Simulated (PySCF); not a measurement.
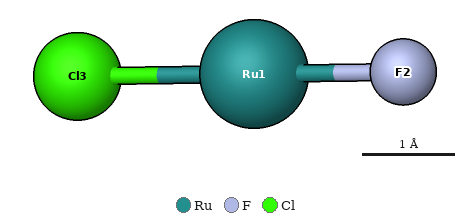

*The structure (ball-and-stick view, seen at a tilt; atoms are numbered from 1 in the order of the input). Sticks mark near contacts.*

Bond lengths as drawn: Cl–Ru 2.24 Å and F–Ru 1.89 Å.

Single-point calculation of RuFCl

RuFCl, computed with RKS-based PBE0, Ru def2-TZVP with ECP28, F def2-TZVP, Cl def2-TZVP; non-relativistic Hamiltonian with a scalar-relativistic core potential; density fitting (PySCF 2.14.0).

### Input file
```python
from pyscf import gto, scf, dft
mol = gto.M(atom='''
Ru     0.000000     0.000000     0.000000
F      0.000000     0.000000    -1.890000
Cl     0.000000     0.000000     2.240000''',
    basis={'Ru': 'def2-TZVP', 'F': 'def2-TZVP', 'Cl': 'def2-TZVP'},
    ecp={'Ru': 'def2-TZVP'},
    charge=0, spin=0)
mf = dft.RKS(mol, xc='PBE0')
mf.grids.atom_grid = (50, 194)
aux = {'Ru': 'def2-universal-JKFIT', 'F': 'def2-universal-JKFIT', 'Cl': 'def2-universal-JKFIT'}
mf = mf.density_fit(auxbasis=aux)
mf.conv_tol = 1e-08
mf.diis_space = 10
mf.max_cycle = 60
mf.init_guess = 'minao'
mf.verbose = 4
mf.kernel()
```

The script is an equivalent of the set-up of the self-consistent field. The run itself was carried out by a driver, which started from the orbitals of the step before it where there was one and computed the further properties.

Hardware: 2 threads of Arm Neoverse V2, 24 GiB of memory available, shared host.

Launch command:
```bash
OMP_NUM_THREADS=2 python axn.py task.json out
```

### What the program printed
```
init E= -646.845975337075
cycle= 1 E= -653.667120163348  delta_E= -6.82  |g|= 2.16  |ddm|= 4.19
  HOMO = 0.0563043050157251  LUMO = 0.0654422770896044  gap/eV = 0.24866
cycle= 2 E= -644.196355811602  delta_E= 9.47  |g|=  5.3  |ddm|= 7.44
  HOMO = -0.265531318401017  LUMO = -0.23569993834155  gap/eV = 0.81175
cycle= 3 E= -654.635149023906  delta_E= -10.4  |g|= 0.498  |ddm|= 7.22
  HOMO = -0.173347523020868  LUMO = -0.105557568168288  gap/eV = 1.84466
cycle= 4 E= -654.538137751019  delta_E= 0.097  |g|= 0.933  |ddm|= 0.734
  HOMO = -0.227959633969459  LUMO = -0.149327918628954  gap/eV = 2.13968
cycle= 5 E= -654.687282702394  delta_E= -0.149  |g|= 0.136  |ddm|= 0.376
  HOMO = -0.251122493882158  LUMO = -0.163963681366328  gap/eV = 2.37171
cycle= 6 E= -654.691406047888  delta_E= -0.00412  |g|= 0.0512  |ddm|= 0.0956
  HOMO = -0.254463195397782  LUMO = -0.163544405759483  gap/eV = 2.47403
cycle= 7 E= -654.692202823191  delta_E= -0.000797  |g|= 0.016  |ddm|= 0.0571
  HOMO = -0.25725173224585  LUMO = -0.164338629408979  gap/eV = 2.52829
cycle= 8 E= -654.692323427651  delta_E= -0.000121  |g|= 0.00818  |ddm|= 0.0304
  HOMO = -0.257894110701145  LUMO = -0.164221056298094  gap/eV = 2.54897
cycle= 9 E= -654.6923609036  delta_E= -3.75e-05  |g|= 0.00393  |ddm|= 0.0184
  HOMO = -0.25871496134674  LUMO = -0.164907400774817  gap/eV = 2.55263
cycle= 10 E= -654.692370323675  delta_E= -9.42e-06  |g|= 0.00126  |ddm|= 0.013
  HOMO = -0.258881782588958  LUMO = -0.165079371361575  gap/eV = 2.55249
cycle= 11 E= -654.692370845091  delta_E= -5.21e-07  |g|= 0.000106  |ddm|= 0.00204
  HOMO = -0.258887302846033  LUMO = -0.165087790689078  gap/eV = 2.55241
cycle= 12 E= -654.692370850263  delta_E= -5.17e-09  |g|= 6.19e-05  |ddm|= 0.0002
  HOMO = -0.258885784891253  LUMO = -0.165087333933735  gap/eV = 2.55239
```

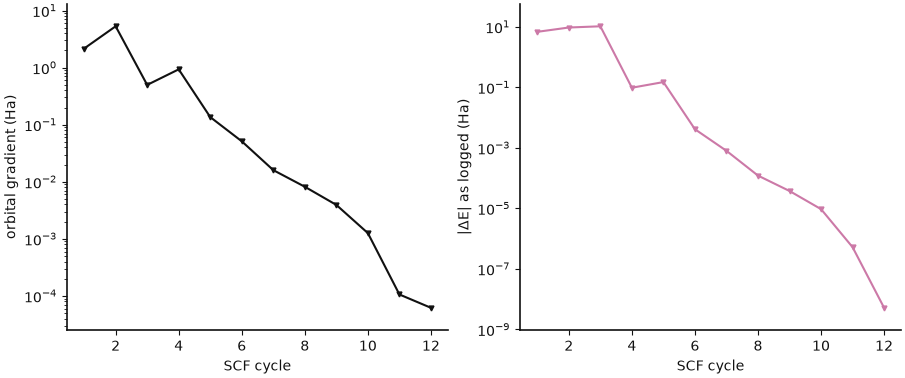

*Convergence of the self-consistent field: orbital gradient and size of the energy change against the SCF cycle.*

The residual comes down, with one marked jump up, by a factor of about 2.5, at step 2.

```
Extra cycle  E= -654.692370850816  delta_E= -5.53e-10  |g|= 5.47e-05  |ddm|= 8.57e-05
converged SCF energy = -654.692370850816
```

### Results in brief

| quantity | value |
| --- | --- |
| outcome | converged |
| SCF energy | −654.692371 hartree |
| wall time | 11 s (CPU time 20 s) |
| peak memory | 0.4 GiB |

### Notes

The run takes a singlet; with an open-shell metal another spin state may lie lower.
